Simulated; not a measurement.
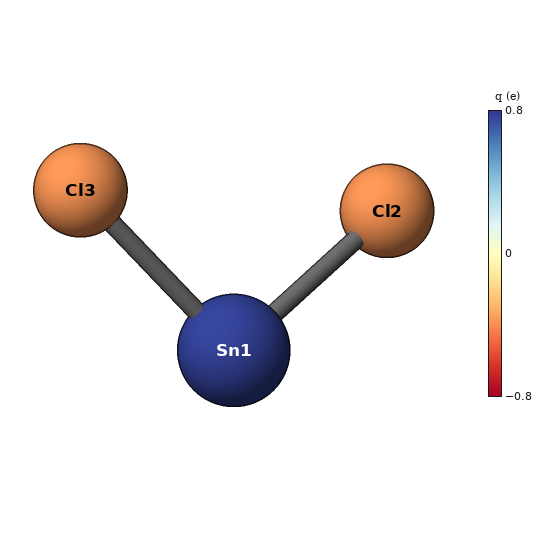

Atoms are coloured by their Mulliken charges. Computed geometry: PBE0-D4/def2-TZVP optimisation. Level of theory: RKS PBE0-D4/def2-TZVP, core potentials on Sn.

Give the Mulliken charges atom by atom.

```
atom  value (e)
 Sn1       0.76
 Cl2      −0.38
 Cl3      −0.38
```

Mulliken values depend strongly on the basis set and can even reverse the polarity of a bond.

Run time: the PBE0-D4/def2-TZVP vibrational analysis behind this (3 atoms in its input) needed 14 s of wall time on 4 threads of Arm Neoverse V1. The host was shared, so the time is rough. The program was a development build.
